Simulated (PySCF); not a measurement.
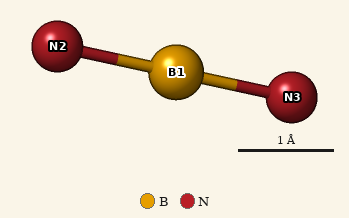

Figure 1. The structure as given in the input (ball-and-stick view, seen at a tilt; atoms are numbered from 1 in the order of the input).

**Run report: BN2, frequency calculation**

The run: frequency calculation of BN2, multiplicity 2. Method and program: UKS-based PBE0, B def2-TZVP, N def2-TZVP; non-relativistic Hamiltonian; density fitting (PySCF 2.14.0).

## The input
```python
from pyscf import gto, scf, dft
mol = gto.M(atom='''
B      0.000000    -0.000000    -0.013716
N     -0.000000     0.000000     1.351416
N      0.000000    -0.000000    -1.340633''',
    basis={'B': 'def2-TZVP', 'N': 'def2-TZVP'},
    charge=0, spin=1)
mf = dft.UKS(mol, xc='PBE0')
mf.grids.atom_grid = (75, 302)
aux = {'B': 'def2-universal-JKFIT', 'N': 'def2-universal-JKFIT'}
mf = mf.density_fit(auxbasis=aux)
mf.conv_tol = 1e-09
mf.diis_space = 10
mf.max_cycle = 60
mf.verbose = 4
mf.kernel()
```

The script is an equivalent of the set-up of the self-consistent field. The run itself was carried out by a driver, which started from the orbitals of the step before it where there was one and computed the further properties.

Command:
```bash
OMP_NUM_THREADS=4 python axn.py task.json out
```

## Log
```
init E= -134.049271657816
  alpha nocc = 10  HOMO = -0.339809476614171  LUMO = -0.177633357202382
  beta  nocc = 9  HOMO = -0.347605534479126  LUMO = -0.19172203563383
  HOMO = -0.339809476614  LUMO = -0.191722035634  gap/eV = 4.02966
cycle= 1 E= -134.049271657816  delta_E= 5.97e-13  |g|= 1.13e-06  |ddm|= 8.34e-07
  alpha nocc = 10  HOMO = -0.339809186602563  LUMO = -0.177633483103367
  beta  nocc = 9  HOMO = -0.34760539233503  LUMO = -0.191722391311598
  HOMO = -0.339809186603  LUMO = -0.191722391312  gap/eV = 4.02965
Extra cycle  E= -134.049271657811  delta_E= 5e-12  |g|= 3.16e-06  |ddm|= 2.19e-06
converged SCF energy = -134.049271657811  <S^2> = 1.5018449  2S+1 = 2.6471455
```

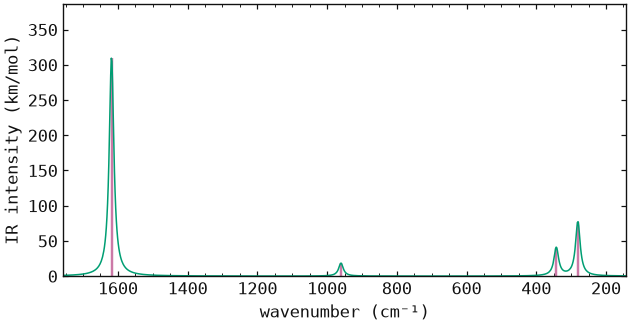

Figure 2. Harmonic infrared spectrum, unscaled: sticks (degenerate modes added up, dark ones marked on the axis) with a Lorentzian envelope of 16 cm⁻¹ full width, scaled to the tallest stick. 4 modes from 281 to 1618 cm⁻¹, none imaginary. The strongest line is at 1618 cm⁻¹ (309 km/mol). All modes, in cm⁻¹ (km/mol): 281 (77), 342 (40), 960 (18.4), 1618 (309). The two bends of a linear molecule should be equal; they aren't, because the electronic state found breaks the axial symmetry.

## Results in brief

| quantity | value |
| --- | --- |
| outcome | converged |
| total energy | −134.049272 hartree |
| ⟨S²⟩ | 1.502 |
| zero-point energy | 0.007294 hartree |
| dipole moment | 0.49 D |
| wavenumbers, lowest and highest | 281 and 1618 cm⁻¹ |
| hardware | 4 threads of Arm Neoverse V2, 24 GiB of memory available, shared host |
| wall time | 17 s (CPU time 53 s) |
| peak memory | 0.87 GiB |

Checks after the run noted: the SCF density has lower symmetry than the nuclear frame; spin contamination. ⟨S²⟩ is 1.50 against 0.75 for a pure state: the solution is spin-contaminated.
